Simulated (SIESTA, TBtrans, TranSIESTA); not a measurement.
# 2 layers of 2H-WTe2 between Y(111) leads, the lead typed as fcc: electron transport, part 4 of 4

Aim: how much does the transmission of 2 layers of 2H-WTe2 between Y(111) leads, the lead typed as fcc hang on the level of theory, and what does each level cost? The current runs along the third cell vector; the first and last atoms are layers of the leads.

SIESTA 5.4.2, TranSIESTA 5.4.2 and TBtrans 5.4.2; PBE, numerical atomic orbitals (DZP), PseudoDojo norm-conserving files converted to PSML; other levels are named step by step (the session's first sound run).

So far, transmission at the Fermi level: step 4 (transmission at zero bias, case PBE, DZP) 0.270; step 6 (case periodic cell) 0.270; step 8 (case basis SZ) 0.240; step 10 (case basis DZ) 0.263; step 12 (case basis SZP) 0.261.

**15. Self-consistent junction, 0 V, case mesh cutoff 20 Ry**

This step: PBE, numerical atomic orbitals (DZP), PseudoDojo norm-conserving files converted to PSML; open system by non-equilibrium Green functions (TranSIESTA 5.4.2).

System of this step: 2 layers of 2H-WTe2 between Y(111) leads, the lead typed as fcc. The cell holds 19 atoms: 13 Y, 4 Te and 2 W. Cell: a = 3.578 Å, b = 3.578 Å, c = 50.197 Å, α = 90.0°, β = 90.0°, γ = 60.0°. Regions: left electrode layer, 3 atoms (3 Y); scattering region, 13 atoms (7 Y, 4 Te and 2 W); right electrode layer, 3 atoms (3 Y). The structure's axis is c.

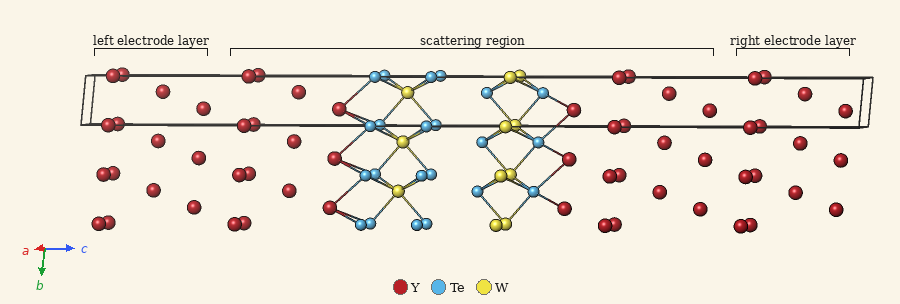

The cell of this step (yttrium red, tellurium blue, tungsten yellow). Bonds to atoms that aren't drawn are left out. 1×3×1 cells are drawn. Some periodic images of atoms are drawn too.

Changed here: mesh cutoff 20 Ry. The electrode was run again at this level first.

The input, DEV.fdf:

```
SystemLabel DEV
NumberOfAtoms 19
NumberOfSpecies 3
%block ChemicalSpeciesLabel
  1 39 Y
  2 52 Te
  3 74 W
%endblock ChemicalSpeciesLabel
LatticeConstant 1.0 Ang
%block LatticeVectors
  3.577960 0.000000 0.000000
  1.788980 3.098605 0.000000
  0.000000 0.000000 50.196708
%endblock LatticeVectors
AtomicCoordinatesFormat Ang
%block AtomicCoordinatesAndAtomicSpecies
  0.000000 0.000000 1.460696 1
  1.788980 1.032868 4.382089 1
  3.577960 2.065736 7.303481 1
  0.000000 0.000000 10.224873 1
  1.788980 1.032868 13.146266 1
  3.577960 2.065736 16.067658 1
  0.000000 0.000000 18.367658 2
  1.788980 1.032868 20.177658 3
  0.000000 0.000000 21.987658 2
  1.788980 1.032868 25.287658 2
  0.000000 0.000000 27.097658 3
  1.788980 1.032868 28.907658 2
  3.577960 2.065736 31.207658 1
  0.000000 0.000000 34.129050 1
  1.788980 1.032868 37.050443 1
  3.577960 2.065736 39.971835 1
  0.000000 0.000000 42.893227 1
  1.788980 1.032868 45.814620 1
  3.577960 2.065736 48.736012 1
%endblock AtomicCoordinatesAndAtomicSpecies
XC.Functional GGA
XC.Authors PBE
PAO.BasisSize DZP
PAO.EnergyShift 0.01 Ry
PAO.SplitNorm 0.15
Mesh.Cutoff 20 Ry
ElectronicTemperature 300 K
Spin non-polarized
MaxSCFIterations 100
SCF.MustConverge true
SCF.DM.Tolerance 0.002
SCF.H.Tolerance 0.03 eV
TS.SCF.DM.Tolerance 0.0001
TS.SCF.H.Tolerance 2.205e-04 Ry
SCF.Mixer.Method Pulay
SCF.Mixer.Weight 0.05
SCF.Mixer.History 10
WriteMullikenPop 1
%block kgrid.MonkhorstPack
  8 0 0 0.0
  0 8 0 0.0
  0 0 2 0.0
%endblock kgrid.MonkhorstPack
%block TS.Elecs
  Left
  Right
%endblock TS.Elecs
%block TS.Elec.Left
  HS ELEC.TSHS
  DM-init bulk
  chemical-potential Left
  semi-inf-direction -A3
  electrode-position 1
  bulk true
  Eta 0.0001 eV
  Out-of-core true
  tbt.Out-of-core false
%endblock TS.Elec.Left
%block TS.Elec.Right
  HS ELEC.TSHS
  DM-init bulk
  chemical-potential Right
  semi-inf-direction +A3
  electrode-position end -1
  bulk true
  Eta 0.0001 eV
  Out-of-core true
  tbt.Out-of-core false
%endblock TS.Elec.Right
%block TS.ChemPots
  Left
  Right
%endblock TS.ChemPots
%block TS.ChemPot.Left
  mu V/2
  contour.eq
    begin
      C-Left
      T-Left
    end
%endblock TS.ChemPot.Left
%block TS.Contour.C-Left
  part circle
  from -100.0 eV + V/2 to -10 kT + V/2
  points 40
  method g-legendre
%endblock TS.Contour.C-Left
%block TS.Contour.T-Left
  part tail
  from prev to inf
  points 10
  method g-fermi
%endblock TS.Contour.T-Left
%block TS.ChemPot.Right
  mu -V/2
  contour.eq
    begin
      C-Right
      T-Right
    end
%endblock TS.ChemPot.Right
%block TS.Contour.C-Right
  part circle
  from -100.0 eV - V/2 to -10 kT - V/2
  points 40
  method g-legendre
%endblock TS.Contour.C-Right
%block TS.Contour.T-Right
  part tail
  from prev to inf
  points 10
  method g-fermi
%endblock TS.Contour.T-Right
TS.Elecs.Neglect.Principal true
TS.Contours.Eq.Pole 2.5 eV
%block TS.Contours.nEq
  neq
%endblock TS.Contours.nEq
%block TS.Contour.nEq.neq
  part line
  from -|V|/2 - 5 kT to |V|/2 + 5 kT
  delta 0.02 eV
  method mid-rule
%endblock TS.Contour.nEq.neq
Diag.ParallelOverK true
SaveElectrostaticPotential true
DM.UseSaveDM true
SolutionMethod transiesta
TS.Voltage 0 eV
TS.SCF.dQ.Converge false
TS.Contours.nEq.Eta 0.005 eV
```

Launch:

```console
OMP_NUM_THREADS=1 mpirun -n 2 siesta DEV.fdf > dzp.v0.scf0.out
```

Log:

```text
[set-up: chosen lines alone; mixer, timer, moment and ruler lines and repeats of a warning are left out throughout]
                           *  WELCOME TO SIESTA  *
reinit: Reading from file DEV.fdf
reinit: System Label: DEV
Semicore shell(s) with  8 electrons included in the valence for Y
Semicore shell(s) with 10 electrons included in the valence for Te
Semicore shell(s) with  8 electrons included in the valence for W
# WARNING: This information might be incomplete!
siesta: System type = bulk
initatomlists: Number of atoms, orbitals, and projectors:     19   357   370
redata: Spin configuration                          = none
redata: Mesh Cutoff                                 =    20.0000 Ry
redata: Max. number of SCF Iter                     =      100
Total number of electrons:   235.000000
siesta: k-grid: Number of k-points = 77
Electrode: Left has very few k-points in the semi-infinite direction, at least 20 is recommended.
ts: Voltage                                         =    0.0000 Volts
ts: Electronic temperature                          =  300.000000 K
ts: Solution method                                 =    BTD
ts:           >> Electrodes <<
ts: >> Left
ts:   Semi-infinite direction for electrode         = negative wrt. E3
ts:   Chemical shift                                =    0.000000 eV
ts:   Electronic temperature                        =  300.000000 K
ts:   Bulk H, S in electrode region                 =    T
ts: >> Right
ts:   Semi-infinite direction for electrode         = positive wrt. E3
ts:   Chemical shift                                =    0.000000 eV
ts:   Electronic temperature                        =  300.000000 K
ts:   Bulk H, S in electrode region                 =    T
ts:            >> Residual contour <<
ts:    Number of poles                              =   16
ts:          >> Equilibrium contour <<
 Left principal cell is perfect!
 Right principal cell is perfect!
Attempting to read DM, EDM from TSDE file... Failed...
Attempting to read DM from file... Failed...
transiesta: Initialization run using siesta
InitMesh: MESH = 10 x 10 x 144 = 14400
InitMesh: Mesh cutoff (required, used) =    20.000    22.745 Ry
[...]
iscf     Eharris(eV)        E_KS(eV)     FreeEng(eV)     dDmax    Ef(eV) dHmax(eV)
   scf:    1   -26308.929338   -28770.888411   -28770.936917  1.715366 -3.912704671.902635
   scf:    2   112218.885026    12710.285246    12710.265041  3.699109-22.202118**********
   scf:    3   -42304.656870   -27406.724876   -27406.791399  3.195796 -5.117258**********
   scf:    4   -24864.592646   -26247.403048   -26247.451934  0.273549 -5.569220**********
   scf:    5   -22393.183439   -24508.592854   -24508.645926  0.239782 -5.970301**********
   scf:    6   -29741.709701   -29986.441999   -29986.491079  0.903814 -4.390858 46.705573
   scf:    7   -26412.225289   -28783.297675   -28783.336583  0.287607 -3.631175658.946861
   scf:    8   -28645.504336   -28714.894100   -28714.935732  0.012253 -3.603625677.211465
   scf:    9   -29339.948526   -29040.200282   -29040.233426  0.073236 -3.761348591.413263
   scf:   10   -30304.553918   -29882.703709   -29882.746784  0.195079 -4.251458216.850752
   scf:   11   -29999.187070   -29992.865324   -29992.912115  0.121373 -4.502407 42.372081
   scf:   12   -29992.696709   -29993.093202   -29993.139919  0.012138 -4.539850 29.852914
[... 54 further cycles ...]
ts-scf:   33   -32580.142925   -32580.142432   -32580.142432  0.000123 -4.989626  0.037865
ts-q:         D        E1        C1        E2        C2         dQ
ts-q:   168.069    32.313     0.779    32.313     0.691 -0.147E+00
ts-scf:   34   -32580.143840   -32580.143119   -32580.143119  0.000024 -4.989626  0.039000
ts-q:   168.070    32.313     0.779    32.313     0.691 -0.147E+00
ts-scf:   35   -32580.148786   -32580.145945   -32580.145945  0.000169 -4.989626  0.043291
ts-q:   168.069    32.313     0.779    32.313     0.691 -0.147E+00
ts-scf:   36   -32580.144625   -32580.145290   -32580.145290  0.000028 -4.989626  0.042488
ts-q:   168.069    32.313     0.779    32.313     0.691 -0.147E+00
ts-scf:   37   -32580.144578   -32580.144912   -32580.144912  0.000090 -4.989626  0.036647
ts-q:   168.069    32.313     0.779    32.313     0.692 -0.147E+00
ts-scf:   38   -32580.123284   -32580.134337   -32580.134337  0.000329 -4.989626  0.019814
ts-q:   168.069    32.313     0.779    32.313     0.692 -0.148E+00
ts-scf:   39   -32580.127059   -32580.130877   -32580.130877  0.000189 -4.989626  0.020534
ts-q:   168.069    32.313     0.778    32.313     0.692 -0.148E+00
ts-scf:   40   -32580.135346   -32580.133141   -32580.133141  0.000139 -4.989626  0.017726
ts-q:   168.070    32.313     0.778    32.313     0.692 -0.148E+00
ts-scf:   41   -32580.152220   -32580.142600   -32580.142600  0.000331 -4.989626  0.014152
ts-q:   168.070    32.313     0.778    32.313     0.692 -0.148E+00
ts-scf:   42   -32580.149574   -32580.146054   -32580.146054  0.000123 -4.989626  0.007727
ts-q:   168.069    32.313     0.778    32.313     0.692 -0.147E+00
ts-scf:   43   -32580.147667   -32580.146769   -32580.146769  0.000092 -4.989626  0.003322
ts-q:   168.069    32.313     0.778    32.313     0.692 -0.147E+00
ts-scf:   44   -32580.138481   -32580.142642   -32580.142642  0.000088 -4.989626  0.002092
SCF Convergence by DM+H criterion
max |DM_out - DM_in|         :     0.0000880584
max |H_out - H_in|      (eV) :     0.0020917037
     Q(TS) - Q(dev)          :    -0.1474258925
SCF cycle converged after 44 iterations
[...]
siesta: E_KS(eV) =           -30004.6500
[...]
Max   88.227912    constrained
[...]
Max   88.227912    constrained
[...]
transiesta: Charge distribution, target =    235.00000
Total charge                  [Q]  :    234.85257
Device                        [D]  :    168.06938
Left                          [E1] :    32.31290
Left                 / device [C1] :     0.77840
Right                         [E2] :    32.31290
Right                / device [C2] :     0.69189
Other                         [O]  :      0.68710
Excess charge                [dQ]  : -1.47426E-01
[...]
siesta: Final energy (eV):
siesta:  Band Struct. =   -6658.093617
siesta:       Kinetic =   11346.408723
siesta:       Hartree =   42844.571991
siesta:         Edftu =       0.000000
siesta:       Eso     =       0.000000
siesta:    Ext. field =       0.000000
siesta:         Exch. =   -5992.177751
siesta:         Corr. =    -434.714708
siesta:     Bulk bias =       0.000000
siesta:   Exch.-corr. =   -6426.892460
siesta:  Ion-electron =  -98932.627293
siesta:       Ion-ion =   21163.889069
siesta:       Ekinion =       0.000000
siesta: D3 dispersion =       0.000000
siesta:         Total =  -30004.649969
ts:         E-dN  =       0.000000
ts:     Band Stru =   -5003.930624
ts:       Kinetic =    9455.401740
ts:      Ion-elec =  -99617.112983
ts:         Total =  -32580.142642
siesta:         Fermi =      -4.989626
siesta: Atomic forces (eV/Ang):
siesta:      1    0.000176    0.000100   -8.531829
siesta:      2   -0.017526   -0.010186    3.685232
siesta:      3    0.007176    0.004197    3.387988
siesta:      4    0.000741    0.000413   -2.832228
siesta:      5   -0.011367   -0.006563    3.293022
siesta:      6    0.006148    0.003550   -5.145289
siesta:      7    0.018383    0.010614   82.319710
siesta:      8    0.109377    0.063120   34.292850
siesta:      9    0.012286    0.007090  -88.227912
siesta:     10    1.273832    0.734971  -39.858954
siesta:     11   -0.011319   -0.006548   20.269811
siesta:     12    1.140214    0.657652   67.442163
siesta:     13    0.012609    0.007290    1.998083
siesta:     14    0.000562    0.000323    2.852629
siesta:     15   -0.009842   -0.005682   -3.193841
siesta:     16    0.010184    0.005889    2.660742
siesta:     17    0.000541    0.000337   -3.124615
siesta:     18   -0.017237   -0.010026   -3.999571
siesta:     19    0.010358    0.006049    8.660687
siesta: ----------------------------------------
siesta:    Tot    2.535296    1.462591   75.948678
[...]
WARNING: BASIS_ENTHALPY and BASIS_HARRIS_ENTHALPY files are deprecated. They will be removed in future releases.
[...]
Mulliken Atomic Populations:
Atom #   charge [q] valence [e]  Species
     1    -0.054869   11.054869  Y
     2     0.027184   10.972816  Y
     3    -0.017964   11.017964  Y
     4    -0.016384   11.016384  Y
     5     0.038276   10.961724  Y
     6     0.059808   10.940192  Y
     7    -0.260067   16.260067  Te
     8     0.371654   13.628346  W
     9    -0.108979   16.108979  Te
    10    -0.093742   16.093742  Te
    11     0.234347   13.765653  W
    12    -0.079649   16.079649  Te
    13     0.033918   10.966082  Y
    14    -0.029577   11.029577  Y
    15     0.012810   10.987190  Y
    16     0.033056   10.966944  Y
    17    -0.057100   11.057100  Y
    18     0.027270   10.972730  Y
    19     0.027434   10.972566  Y
--------------------
 Total     0.147426
[...]
Job completed
Job completed
```

The job ended after 9 min (2 MPI ranks of Arm Neoverse V1, shared host; peak memory 0.48 GiB).

The run finished; it serves as a test, and its numbers are not taken as the result.

Side by side:

```csv
quantity,this run,sound run,difference
excess charge of the open region (e),-0.147,-4.510e-4,-0.147
```

The two runs differ clearly in the excess charge of the open region: -0.147 e against -4.5e-4 e.

**16. Transmission at zero bias, case mesh cutoff 20 Ry**

This step: PBE, numerical atomic orbitals (DZP), PseudoDojo norm-conserving files converted to PSML; open system by non-equilibrium Green functions (TBtrans 5.4.2).

The input, TBT.fdf:

```
TS.Voltage 0 eV
%block TBT.k
  14 0 0 0.0
  0 14 0 0.0
  0 0 1 0.0
%endblock TBT.k
%block TBT.Contour.line
  from -1.02 eV to 1.02 eV
  delta 0.04 eV
  method mid-rule
%endblock TBT.Contour.line
TBT.T.Bulk true
TBT.DOS.Gf true
TBT.T.Eig 0
TBT.Elecs.Eta 0.0001 eV
%include DEV.fdf
```

Launch:

```console
OMP_NUM_THREADS=1 mpirun -n 2 tbtrans TBT.fdf > dzp.v0.tbt0.out
```

Log:

```text
[set-up: chosen lines alone; mixer, timer, moment and ruler lines and repeats of a warning are left out throughout]
                           *  WELCOME TO TBtrans  *
reinit: Reading from file TBT.fdf
reinit: System Label: DEV
tbt: Number of transport k-points = 100
tbt: Electronic temperature (reference)             =  300.0000 K
tbt: No applied bias
tbt:           >> Electrodes <<
tbt: >> Left
tbt:   Chemical shift                               =    0.000000 eV
tbt:   Electronic temperature                       =  300.000000 K
tbt:   Electrode self-energy imaginary Eta          =  0.1000E-03 eV
tbt: >> Right
tbt:   Chemical shift                               =    0.000000 eV
tbt:   Electronic temperature                       =  300.000000 K
tbt:   Electrode self-energy imaginary Eta          =  0.1000E-03 eV
ts:              >> TBtrans contour <<
 Left principal cell is perfect!
 Right principal cell is perfect!
Region (13): [A]-device
  [ 4 -- 16 ]
  [ 1 -- 3 ]
  [ 4 -- 5 ]
  [ 17 -- 19 ]
  [ 15 -- 16 ]
Region (6): [TRI] device region
tbt: [memory] sum of electrode and sparse: 7.033 MB
tbt: Estimated file size of DEV.TBT.nc: 7.012 MB
[...]
Currents (ensure entire Fermi function window):
Left -> Right, V [V] / I [A]:  0.00000     V /  0.00000     A
Left -> Right, V [V] / P [W]:  0.00000     V /  0.00000     W
```

Elapsed: 63 s, on 2 MPI ranks; peak memory 0.2 GiB.

The run finished; it serves as a test, and its numbers are not taken as the result.

Side by side:

```csv
quantity,this run,sound run,difference
transmission at the Fermi level,0.19789,0.27046,-0.0726
open channels of the lead,0.82188,1.0548,-0.233
conductance (G₀),0.16669,0.26040,-0.0937
conductance per area (S/m²),1.165e14,1.820e14,-6.5e13
```

The two runs differ clearly in the conductance: 0.167 G₀ against 0.260 G₀.

**17. Results**

| Item | Value |
| --- | --- |
| conductance, PBE, DZP | 0.260 G₀ |
| conductance, periodic cell | 0.261 G₀ |
| conductance, basis SZ | 0.210 G₀ |
| conductance, basis DZ | 0.243 G₀ |
| conductance, basis SZP | 0.255 G₀ |

**Reading.** The conductance is 0.260 G0 by PBE, DZP and spans 0.210 (basis SZ) to 0.261 G0 (periodic cell) over the 5 levels of the ladder counted here; side tests aren't counted. So the choice matters moderately. In the case PBE, DZP the junction passes 25 % of what the lead's channels allow. Among rungs that give a conductance the cost spans 4.2 to 23 core-minutes on shared hosts, where costs within about 30 % count as alike and the number of cycles enters too; among the ladder's rungs the cheapest within 10 % of the conductance by PBE, DZP is basis SZP or basis DZ, a match at the Fermi level that need not hold over the whole curve. The geometry stands as built, unrelaxed; at zero bias the first case bears forces up to 1.6 eV/Å on atoms away from the electrode layers. In the case basis DZ T(E) doesn't run one way near the Fermi level; it lies from 0.13 to 0.33 within 0.08 eV. The transverse mesh and the energy step were not refined, so the conductance is not shown to be converged. TranSIESTA warns that the electrodes have fewer than the 20 k-points along the current that it recommends. The lead is a hypothetical phase: fcc is not the stable structure of Y; it was chosen to match the sheet's lattice. The spacings between layers are typed values. The film is strained to the lead's lattice, with one termination and registry. Spin-orbit coupling is left out. Of the session's 19 records, 4 are not shown: repeated electrode runs and relaxations, cycles of the same form as earlier ones, some side tests of settings, or summaries that rest on unsound runs.

[Logs are printed without paths, hosts, clocks, repeated set-up lines and the standing remarks that a program may print on its own settings, such as how far it seeks lower states.]

[Hosts, paths, dates, database ids (printed as entryN), source tags and the programs' standing remarks are cut or masked in the printed files.]

[The hand estimate by Mott's formula is printed only where it lies within 25 % of the full integral.]
